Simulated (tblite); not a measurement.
## Molecular dynamics of C$_{5}$H$_{5}$B

C$_{5}$H$_{5}$B, SMILES C#CBC#CC, computed with GFN2-xTB Langevin dynamics, gas phase (tblite 0.8.0).

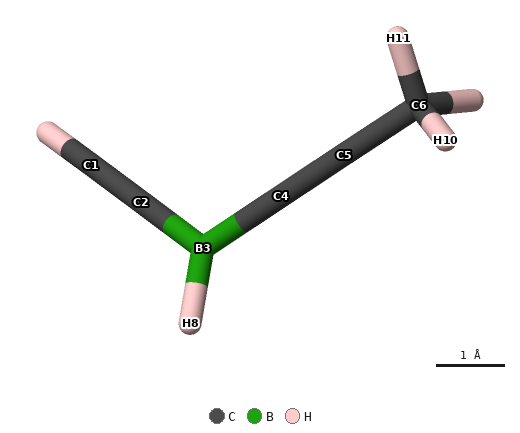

*The structure as given in the input (stick view, seen at a tilt; atoms are numbered from 1 in the order of the input).*

Bond lengths as drawn: B–C 1.50 to 1.51 Å, B–H 1.17 Å, C–C 1.21 to 1.44 Å and C–H 1.05 to 1.09 Å.

Input file
```
{"job": {"kind": "md", "xc": "GFN2-xTB", "basis": "xTB", "temperature": 300, "steps": 2000, "every": 50}, "charge": 0, "multiplicity": 1}
C      3.360408    -0.627943     0.316531
C      2.435514     0.130273     0.164736
B      1.281635     1.080708    -0.024418
C     -0.112677     0.531699    -0.066440
C     -1.237480     0.089186    -0.100748
C     -2.582982    -0.432390    -0.145230
H      4.170626    -1.286116     0.449355
H      1.477910     2.232322    -0.135710
H     -2.758998    -0.899495    -1.114649
H     -3.309150     0.368293    -0.002221
H     -2.719380    -1.183868     0.632831
```

The first line tells a small driver script what to run in tblite; the rest is the geometry in Å.

Launched with:
```bash
OMP_NUM_THREADS=1 python <driver script> task.json out
```

Log
```
t/fs     T/K      E/eV
    0.0   263.2   -390.35476
   25.0   206.3   -390.16917
   50.0   130.2   -390.02572
   75.0   200.6   -390.04498
  100.0   267.1   -390.03848
  125.0   269.9   -390.15718
  150.0   213.7   -390.09467
  175.0   265.9   -390.05530
  200.0   369.3   -390.01947
  225.0   280.8   -390.02691
  250.0   319.7   -389.98524
  275.0   346.8   -390.05613
  300.0   258.2   -389.94441
  325.0   338.3   -390.06014
  350.0   235.0   -389.81857
  375.0   341.5   -390.11726
  400.0   164.7   -389.76025
  425.0   312.7   -389.83204
  450.0   243.9   -389.84436
  475.0   448.1   -389.95436
  500.0   369.7   -389.68051
  525.0   318.2   -389.60466
  550.0   475.3   -390.02868
  575.0   433.1   -390.03185
  600.0   300.5   -389.90619
  625.0   280.9   -389.88523
  650.0   407.0   -390.05659
  675.0   235.9   -390.02458
  700.0   247.0   -390.05787
  725.0   222.9   -389.92248
  750.0   285.9   -390.01849
  775.0   248.8   -389.99065
  800.0   330.7   -389.93942
  825.0   177.8   -389.73355
  850.0   327.1   -389.92827
  875.0   298.9   -389.83366
  900.0   386.4   -389.98885
  925.0   366.6   -389.78738
  950.0   299.3   -389.84907
  975.0   372.0   -389.95123
 1000.0   411.0   -389.95318
```

Trajectory as extended XYZ (Å, eV, eV/Å), 19 of the 41 frames kept, from step=0 to step=40
```
11
Properties=species:S:1:pos:R:3:forces:R:3 step=0 time_fs=0.0 energy=-390.35476 temperature=263.2
C     3.3604   -0.6279    0.3165    0.0048   0.0022   0.0011
C     2.4355    0.1303    0.1647    0.0008  -0.0033   0.0003
B     1.2816    1.0807   -0.0244    0.0034  -0.0070   0.0025
C    -0.1127    0.5317   -0.0664    0.0006   0.0025  -0.0014
C    -1.2375    0.0892   -0.1007   -0.0012   0.0078   0.0012
C    -2.5830   -0.4324   -0.1452   -0.0003  -0.0004  -0.0005
H     4.1706   -1.2861    0.4494   -0.0031  -0.0015  -0.0010
H     1.4779    2.2323   -0.1357   -0.0028   0.0053  -0.0015
H    -2.7590   -0.8995   -1.1146   -0.0018  -0.0034  -0.0029
H    -3.3092    0.3683   -0.0022   -0.0016   0.0001   0.0005
H    -2.7194   -1.1839    0.6328    0.0012  -0.0023   0.0015
11
Properties=species:S:1:pos:R:3:forces:R:3 step=2 time_fs=50.0 energy=-390.02572 temperature=130.2
C     3.1546   -0.8246    0.3538    0.5878   0.0657   0.1662
C     2.4439    0.1118    0.0705   -0.0233  -0.7906   0.0802
B     1.3092    1.0712   -0.1372    0.9545   0.7543   0.4954
C    -0.0598    0.6035    0.1781   -1.5382  -0.4183  -0.8833
C    -1.1842    0.1878   -0.0603    0.3242   0.0140   0.4002
C    -2.5194   -0.3881   -0.2386    0.1020   2.5900  -0.5053
H     3.9458   -1.4863    0.6322   -0.4583   0.2291  -0.2244
H     1.6386    2.1920   -0.3440   -0.4363  -0.1543  -0.1406
H    -2.6329   -0.6238   -1.2884    0.1444  -0.8270  -0.0499
H    -3.2989    0.4043   -0.1141    0.5203  -0.2433   0.2722
H    -2.7021   -1.1261    0.4862   -0.1771  -1.2197   0.3893
11
Properties=species:S:1:pos:R:3:forces:R:3 step=4 time_fs=100.0 energy=-390.03848 temperature=267.1
C     3.1672   -0.9829    0.4077    0.6657  -0.0411   0.2891
C     2.4047   -0.0471    0.2840   -0.3788   0.0443  -0.6745
B     1.3582    1.0425   -0.1421    1.9432  -0.4899   1.0454
C    -0.0635    0.6725   -0.0973   -1.3597  -0.6433   0.0618
C    -1.1807    0.1839   -0.0332    1.3426   1.2670  -0.0968
C    -2.5492   -0.1410   -0.2431   -0.3759  -1.1974  -1.0251
H     3.9735   -1.7031    0.6000   -1.1823   0.8705  -0.2442
H     1.7856    2.1399   -0.2807   -0.2810  -0.2621  -0.1843
H    -2.7763    0.1885   -1.2822   -0.0313  -0.4161   0.4351
H    -3.2773    0.3476    0.3837    0.0822   0.0616   0.4875
H    -2.6156   -1.2558   -0.1652   -0.4247   0.8064  -0.0941
11
Properties=species:S:1:pos:R:3:forces:R:3 step=7 time_fs=175.0 energy=-390.05530 temperature=265.9
C     3.3010   -1.0500    0.5556   -0.0813  -0.1637   0.1937
C     2.4583   -0.2428    0.2313    0.3918  -0.3211   0.3794
B     1.4562    0.8268   -0.0679   -1.0422   0.8235  -1.1512
C    -0.0424    0.5494   -0.2383   -0.2575  -0.0633   0.5607
C    -1.2589    0.4740   -0.2104   -0.4420  -0.7857   0.0372
C    -2.7255    0.0991   -0.1523    2.2034   2.4090  -0.7502
H     3.9799   -1.8051    0.8943   -0.3402   0.4785  -0.3353
H     1.7434    1.9500   -0.4137    0.2026  -0.6329   0.4443
H    -3.2336    0.7481   -0.9062    0.0986  -0.5819   0.6488
H    -3.0257    0.3641    0.8557   -0.3620  -0.2999  -0.0577
H    -2.7863   -0.9234   -0.4165   -0.3711  -0.8626   0.0302
11
Properties=species:S:1:pos:R:3:forces:R:3 step=9 time_fs=225.0 energy=-390.02691 temperature=280.8
C     3.1109   -1.1197    0.3634   -0.1529  -0.5692   0.2142
C     2.4617   -0.1521    0.0482   -0.2981  -0.0800   0.2423
B     1.4423    0.9275   -0.2710    0.2884  -1.0580   0.0230
C     0.0052    0.5215   -0.0316   -1.2217   0.1870  -0.1679
C    -1.1941    0.2695    0.0170    2.0895   0.6956  -0.1510
C    -2.6293    0.2123   -0.0099   -0.1249  -0.2953   0.9156
H     3.5194   -2.0561    0.6729    0.1423   0.5945  -0.2393
H     1.8365    1.8605   -0.8336   -0.3107   0.4860  -0.0241
H    -2.9482    1.0437   -0.6687   -0.3079  -0.4951   0.6015
H    -2.9685    0.3105    1.0855    0.0570  -0.0350  -1.7062
H    -2.9291   -0.7696   -0.4243   -0.1611   0.5696   0.2920
11
Properties=species:S:1:pos:R:3:forces:R:3 step=11 time_fs=275.0 energy=-390.05613 temperature=346.8
C     3.2068   -1.1182    0.1796    0.7039  -1.7395   0.0048
C     2.3435   -0.3083    0.0217   -0.7236   2.1687  -0.1980
B     1.4797    0.9409   -0.1600   -1.1411  -1.3706   0.0105
C    -0.0097    0.6222   -0.0572    1.7353   0.4739   0.0443
C    -1.1825    0.4144    0.0469   -2.2670  -0.5751  -0.0570
C    -2.6405    0.1314    0.0829    2.2208   0.6502  -0.8351
H     3.6953   -2.0600    0.2354    0.1261   0.4027   0.1163
H     1.7189    2.0076   -0.5164    0.6247   0.3499  -0.0079
H    -3.1255    0.9414   -0.4339   -0.4396   0.1182  -0.1049
H    -2.9153    0.0585    1.0855   -0.6505   0.1442   1.6376
H    -2.8222   -0.8171   -0.3647   -0.1890  -0.6227  -0.6107
11
Properties=species:S:1:pos:R:3:forces:R:3 step=13 time_fs=325.0 energy=-390.06014 temperature=338.3
C     3.1851   -1.1883    0.3014   -0.3931  -0.1735  -0.2962
C     2.4204   -0.2835    0.0206    0.3143  -0.8540   0.6557
B     1.4519    0.8622   -0.1860   -0.1349  -0.2341  -0.0796
C    -0.0333    0.7775    0.0300   -1.9725  -1.2543   0.0142
C    -1.2224    0.4456    0.0172    2.4744   0.2977   0.0572
C    -2.6160    0.0968   -0.0448   -0.4944  -0.6746   1.5305
H     3.7658   -2.0905    0.4594   -0.4163   1.0453  -0.1193
H     1.8479    1.8096   -0.6960    0.3677   0.7273  -0.2439
H    -3.0920    0.8365   -0.6642   -0.6013   0.1687  -0.0689
H    -3.0424    0.0959    1.0385    0.5155   0.1323  -1.7425
H    -2.7959   -0.9273   -0.4599    0.3406   0.8192   0.2927
11
Properties=species:S:1:pos:R:3:forces:R:3 step=16 time_fs=400.0 energy=-389.76025 temperature=164.7
C     3.0806   -1.0688    0.2799   -0.8306   1.3442  -0.0205
C     2.4355   -0.0551    0.1906   -0.1964   0.0630  -0.1172
B     1.4388    1.0273   -0.0540   -0.3444   1.0430  -0.6025
C    -0.0110    0.6344   -0.1511   -1.9780  -0.9457   0.2892
C    -1.1555    0.1699   -0.0986    1.2115   1.4587   0.1155
C    -2.6108   -0.0441   -0.0495    0.0375   1.1492  -0.8844
H     3.8682   -1.6503    0.5086    1.4464  -1.6409   0.2792
H     1.7741    2.1879   -0.2764   -0.2538  -1.0135   0.3082
H    -3.1596    0.9313   -0.4235    1.0069  -1.7333   0.3647
H    -2.9353   -0.1135    1.0300    0.2715  -0.7184  -1.3552
H    -2.7885   -0.8901   -0.8049   -0.3705   0.9938   1.6231
11
Properties=species:S:1:pos:R:3:forces:R:3 step=18 time_fs=450.0 energy=-389.84436 temperature=243.9
C     3.2662   -0.9154    0.2838   -1.1204   1.6154   0.1057
C     2.4873    0.0109    0.1699   -0.2077  -0.9426  -0.1040
B     1.3398    0.9661   -0.0840    0.6239   0.4427  -0.5169
C    -0.0887    0.5612   -0.2811    1.1919   0.1775   0.3323
C    -1.2459    0.2871   -0.1256   -1.2489  -0.4964  -0.0474
C    -2.5973   -0.1967    0.0834    1.2139   2.6191   0.1088
H     4.0759   -1.4601    0.5974    0.8802  -0.8691   0.0655
H     1.6755    2.0955   -0.2091   -0.2487  -0.0438   0.1098
H    -3.3457    0.3397   -0.4118   -0.9013   1.2464  -1.5713
H    -2.8635    0.0274    1.0688   -0.0653  -0.3240   2.0322
H    -2.7012   -1.1560   -0.1995   -0.1176  -3.4254  -0.5147
11
Properties=species:S:1:pos:R:3:forces:R:3 step=20 time_fs=500.0 energy=-389.68051 temperature=369.7
C     3.4060   -0.5736    0.4381   -2.5833   2.1336  -0.4588
C     2.4108    0.0936    0.1444    2.8100  -1.9653   0.9971
B     1.2579    0.9171   -0.2429    1.3541   1.2551  -1.4746
C    -0.1031    0.4570   -0.1950   -0.5021  -0.1374   0.3094
C    -1.2364    0.0942   -0.0691   -0.7589   0.1285  -0.1571
C    -2.5930   -0.2780    0.0240   -2.0902  -1.5990  -0.3521
H     4.3147   -0.8083    0.8631    0.7855  -0.7065   0.1127
H     1.5174    1.8890   -0.8916   -0.1067  -0.0545   0.4211
H    -3.0733   -0.4166   -1.0330    0.8102   0.3558   1.6570
H    -3.2043    0.5386    0.5703    0.8681  -1.6347  -0.5855
H    -2.5892   -1.3679    0.4965   -0.5868   2.2245  -0.4693
11
Properties=species:S:1:pos:R:3:forces:R:3 step=22 time_fs=550.0 energy=-390.02868 temperature=475.3
C     3.4291   -0.3974    0.6143    0.2995   0.7029  -0.0640
C     2.5058    0.1758    0.0677    0.3994  -0.5917   0.9616
B     1.2439    0.8029   -0.4731    1.2900  -0.5811  -0.4812
C    -0.1227    0.3692   -0.2014    0.5737   0.0656   0.4155
C    -1.2600    0.0459   -0.0344   -0.9267  -0.2618   0.4696
C    -2.6375   -0.2800    0.1036    0.2161  -1.3795   0.3861
H     4.3837   -0.6619    1.0466   -0.9056  -0.0512  -0.4325
H     1.3846    1.4345   -1.4131    0.1594   0.9201  -0.6618
H    -2.9451   -0.7285   -0.8083   -0.4103  -0.6106  -0.9159
H    -3.2054    0.5772    0.2299   -1.0542   1.8335   0.3050
H    -2.8821   -0.9603    0.9239    0.3586  -0.0464   0.0178
11
Properties=species:S:1:pos:R:3:forces:R:3 step=24 time_fs=600.0 energy=-389.90619 temperature=300.5
C     3.4534   -0.2404    0.6552    0.4810  -0.0457   0.4737
C     2.4086    0.1141    0.1686    0.4646  -0.0273   0.1190
B     1.3027    0.6569   -0.6714   -0.2964  -0.3803  -0.1578
C    -0.1197    0.3164   -0.4138   -2.0910  -0.3072   0.8711
C    -1.2816    0.0947   -0.0806    1.6033   0.3835  -0.3696
C    -2.6204   -0.2671    0.3226   -1.2428   2.5459   0.0458
H     4.3465   -0.5149    1.1715   -0.4826   0.0100  -0.2720
H     1.5804    1.2328   -1.6255    0.2025   0.4927  -0.5099
H    -2.7895   -1.2585   -0.1075   -0.5639   0.3748   0.5182
H    -3.4157    0.5853   -0.0017    1.5422  -2.0002  -0.1961
H    -2.7418   -0.1117    1.4194    0.3831  -1.0462  -0.5224
11
Properties=species:S:1:pos:R:3:forces:R:3 step=27 time_fs=675.0 energy=-390.02458 temperature=235.9
C     3.2150    0.1207    1.1694   -0.8110   0.0477  -0.2586
C     2.4412    0.2028    0.2405    0.0080  -0.2387   0.6810
B     1.3892    0.2772   -0.8335    0.1904   0.5395  -0.3125
C    -0.0775    0.2308   -0.5084    0.9820  -0.2600  -0.0750
C    -1.2330    0.0020   -0.2636    0.9736   0.1686  -0.2547
C    -2.5603   -0.1951    0.1415    0.4852  -0.0398   2.7919
H     3.6721    0.0565    2.1107    0.4604   0.0088  -0.0571
H     1.7448    0.5279   -1.9203   -0.0558  -0.1030  -0.2303
H    -2.6960   -1.1924    0.5249   -0.0500  -0.4420   0.2105
H    -3.2461    0.0076   -0.5635   -2.2970   0.4382  -2.8693
H    -2.7851    0.5245    0.9365    0.1144  -0.1195   0.3742
11
Properties=species:S:1:pos:R:3:forces:R:3 step=29 time_fs=725.0 energy=-389.92248 temperature=222.9
C     3.1619    0.2158    1.2268    0.3623  -0.0328   1.3476
C     2.2690    0.3233    0.4287    0.0803  -0.3296  -0.4753
B     1.4317    0.1796   -0.7976    0.3904   0.7118  -1.7653
C    -0.0302   -0.0218   -0.6976    0.7834   0.1189   0.2861
C    -1.1539    0.0549   -0.2869   -1.0675  -0.2810   0.2743
C    -2.5141   -0.1286    0.0930   -2.0870   1.4497  -0.5794
H     3.7150    0.1418    2.1397   -0.0718   0.1134  -0.6153
H     1.8508    0.3973   -1.9268    0.0528  -0.2816   0.9164
H    -2.6142   -1.0058    0.6691    0.0260  -1.2998   0.5171
H    -3.2084   -0.2378   -0.8283    0.9647   0.4288   1.3870
H    -2.9075    0.6738    0.8108    0.5663  -0.5979  -1.2933
11
Properties=species:S:1:pos:R:3:forces:R:3 step=31 time_fs=775.0 energy=-389.99065 temperature=248.8
C     2.8501    0.2798    1.3752    0.3695   0.0505   0.5678
C     2.4455    0.2434    0.2528   -1.2822  -0.2049  -1.4541
B     1.4802    0.1188   -0.9189    1.1898   0.2030  -1.4605
C     0.0387    0.0169   -0.6271   -1.9640  -0.2944   0.6434
C    -1.1493   -0.0748   -0.3425    1.7318   0.4032   0.0496
C    -2.4951   -0.0119    0.1825    1.1549  -2.0917  -0.2369
H     3.3343    0.3368    2.2844    0.4615   0.0518   0.7520
H     1.8264    0.1621   -2.1075   -0.1216  -0.0600   1.1752
H    -2.6306   -0.8681    0.8752   -0.2875   0.0014  -0.8122
H    -3.1472    0.0497   -0.6523   -0.9987  -0.2136  -0.3156
H    -2.5660    0.7955    0.8176   -0.2534   2.1547   1.0912
11
Properties=species:S:1:pos:R:3:forces:R:3 step=33 time_fs=825.0 energy=-389.73355 temperature=177.8
C     2.7851    0.2323    1.3991   -2.8819  -0.4570  -5.6058
C     2.2808    0.1483    0.2817    0.7775  -0.1266   1.2754
B     1.5002   -0.0375   -1.0298    0.8448   0.4632   0.4232
C     0.0340    0.0553   -0.6926    3.7474  -0.3100  -1.9955
C    -1.0198    0.1444   -0.1752   -3.9600  -0.0564   0.9151
C    -2.4217    0.0245    0.1438   -0.7565   2.2330   1.7820
H     3.3075    0.3057    2.2121    2.0922   0.3459   3.5637
H     2.0929   -0.1311   -2.0949   -0.7964  -0.0113   0.9055
H    -2.5376   -0.8126    0.8251   -0.2513  -0.2751  -0.2644
H    -3.1053    0.0343   -0.7057    0.3716  -0.4481  -0.0460
H    -2.7850    0.9501    0.7785    0.8126  -1.3576  -0.9534
11
Properties=species:S:1:pos:R:3:forces:R:3 step=36 time_fs=900.0 energy=-389.98885 temperature=386.4
C     2.8469    0.3391    1.4024    1.2108   0.4450   2.3622
C     2.1899    0.0278    0.4609   -0.5033  -0.1592  -1.8149
B     1.5288   -0.1174   -0.8903    1.5569  -0.6748  -1.1587
C     0.0663   -0.0965   -0.7945   -1.6730   0.1215   0.4370
C    -1.0663    0.0175   -0.3586   -0.1707   0.5934  -0.1807
C    -2.4194    0.3151    0.1093   -0.5442  -1.5924   0.0007
H     3.3310    0.5364    2.3426   -0.3047  -0.1155  -0.7022
H     2.1968   -0.3129   -1.9411   -0.8351   0.3302   1.3019
H    -2.8007   -0.6443    0.6472    0.4812   1.6019  -0.6971
H    -3.1388    0.5412   -0.7172    0.6871  -0.2398   0.5079
H    -2.4166    1.1625    0.8017    0.0951  -0.3102  -0.0560
11
Properties=species:S:1:pos:R:3:forces:R:3 step=38 time_fs=950.0 energy=-389.84907 temperature=299.3
C     2.9440    0.4629    1.5419   -1.8609  -1.2460  -2.0127
C     2.2880    0.1105    0.5413    1.9528   1.3493   2.9786
B     1.5242   -0.1175   -0.7424    1.5188  -0.2772   0.0860
C     0.0672   -0.2170   -0.6192   -1.2305   0.4388  -0.0554
C    -1.1110    0.0365   -0.4814   -0.4625  -0.3086   0.2631
C    -2.5254    0.2341   -0.2136   -0.7551  -2.5762  -1.3402
H     3.3616    0.6064    2.5277   -0.2151  -0.0062  -0.9895
H     2.1634   -0.2540   -1.7240   -0.2773   0.0315  -0.0437
H    -3.0618   -0.7771    0.0187    1.2607   1.5121   0.7675
H    -3.1052    0.3975   -1.1182    0.3297   0.7617  -0.6384
H    -2.6815    1.0495    0.4389   -0.2606   0.3208   0.9846
11
Properties=species:S:1:pos:R:3:forces:R:3 step=40 time_fs=1000.0 energy=-389.95318 temperature=411.0
C     3.1441    0.5705    1.5321   -1.7756  -0.9984  -2.3425
C     2.4352    0.1554    0.6130    1.5170   1.2250   1.9849
B     1.4765   -0.1960   -0.4812   -0.5749  -0.4273   0.5986
C    -0.0128   -0.0080   -0.3087    0.1029  -0.1061  -0.2602
C    -1.2163   -0.0374   -0.4439    0.2476   0.4154  -0.6336
C    -2.6231    0.0614   -0.7174   -0.2187   2.4741   0.8190
H     3.7617    0.9236    2.2888    0.3276   0.0783   0.3885
H     1.7784   -0.8398   -1.3972    0.3099   0.0017  -0.3762
H    -3.0242   -0.7683   -1.1653   -0.7891  -2.6482  -0.3006
H    -2.9337    0.7956   -1.4850    0.9259   0.4611   0.2543
H    -3.1444    0.3936    0.1927   -0.0726  -0.4757  -0.1321
```

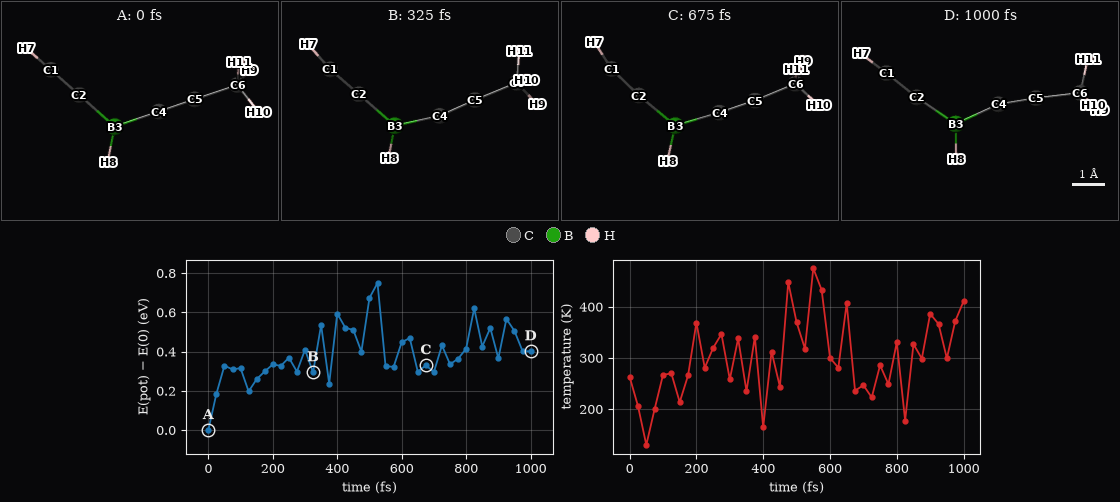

*Frames of the molecular dynamics (ball-and-stick, seen at a tilt) above the curves, on which the letters mark them.*

The trajectory kept here has 41 frames over 1000 fs. The temperature starts at 263 K, ranges from 130 to 475 K and averages 324 K over the second half. The potential energy ends 0.402 eV above its first value. After an unweighted best fit of the last frame on the first, the root-mean-square displacement is 0.51 Å, and H9 has moved furthest (1.03 Å).

Results in brief

| quantity | value |
| --- | --- |
| outcome | finished |
| mean temperature over the second half | 324 K |
| trajectory | 41 frames kept, 1000 fs |
| hardware | 1 CPU thread, shared host |
| wall time | 22 s |
| peak memory | 0.18 GiB |
